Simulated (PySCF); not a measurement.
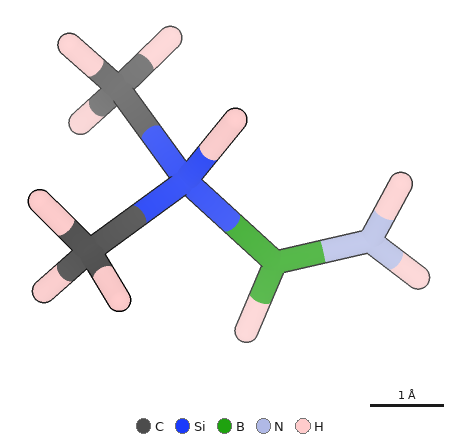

This is the input geometry for a relaxation of C2H10BNSi. A stick model, seen at a tilt.

The start comes from GFN2-xTB. Its atoms were then displaced at random by about 0.01 Å.

Theory: PBE0-D3(BJ)/def2-SVP geometry optimisation, gas phase (PySCF).

```xyz
15

C    -1.8046   -1.0034   -0.2966
Si   -0.2775   -0.0757    0.3498
C    -0.6588    1.7992    0.1586
B     1.4361   -0.5822   -0.5505
N     2.5739   -0.6841    0.1636
H    -2.7303   -0.6411    0.2029
H    -1.9535   -0.8028   -1.3636
H    -1.7306   -2.0464   -0.1639
H    -0.2811   -0.3016    1.8438
H    -1.5902    2.0695    0.6301
H     0.1243    2.3992    0.6495
H    -0.6749    2.0930   -0.8724
H     1.4651   -0.8016   -1.7086
H     3.4542   -0.9177   -0.2160
H     2.6324   -0.5217    1.1661
```

Where does the relaxation end?

Answer. The energy falls by 0.204 eV in 9 geometry steps. The atom that moves furthest after the best rigid fit is H15 (0.51 Å). Largest moves by element: H 0.51 Å, N 0.22 Å, B 0.16 Å, Si 0.14 Å, C 0.12 Å. Some distances before and after: C1–H8 1.054 → 1.101 Å, B4–N5 1.347 → 1.390 Å, B4–H13 1.179 → 1.216 Å, Si2–C3 1.923 → 1.892 Å. Bond angles that change, for instance: B4–Si2–H9 114.1° → 109.9°, C3–Si2–H9 104.1° → 107.9°, C1–Si2–B4 114.3° → 110.8°. Among other motions, groups turn about Si2–B4 by about 20°. The run took 58 s on 1 thread of Arm Neoverse V1 (shared host).

Final geometry:

```xyz
15

C    -1.7227   -1.0145   -0.2526
Si   -0.3012    0.0564    0.3894
C    -0.7353    1.8775    0.1166
B     1.4348   -0.4277   -0.5290
N     2.5298   -0.8985    0.1859
H    -2.6760   -0.7382    0.2251
H    -1.8376   -0.8870   -1.3408
H    -1.5422   -2.0828   -0.0560
H    -0.1791   -0.1741    1.8760
H    -1.6821    2.1370    0.6162
H     0.0491    2.5438    0.5073
H    -0.8504    2.0872   -0.9589
H     1.5634   -0.3224   -1.7333
H     3.4111   -1.1522   -0.2445
H     2.5231   -1.0220    1.1913
```

After the run, drawn alike:

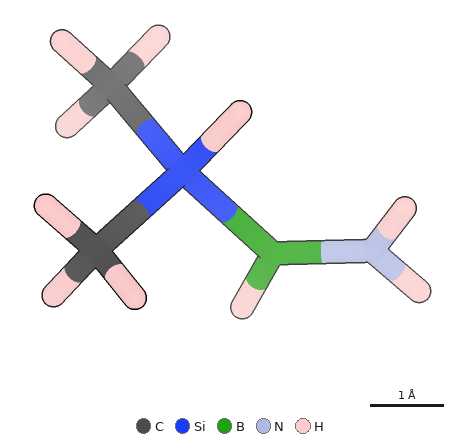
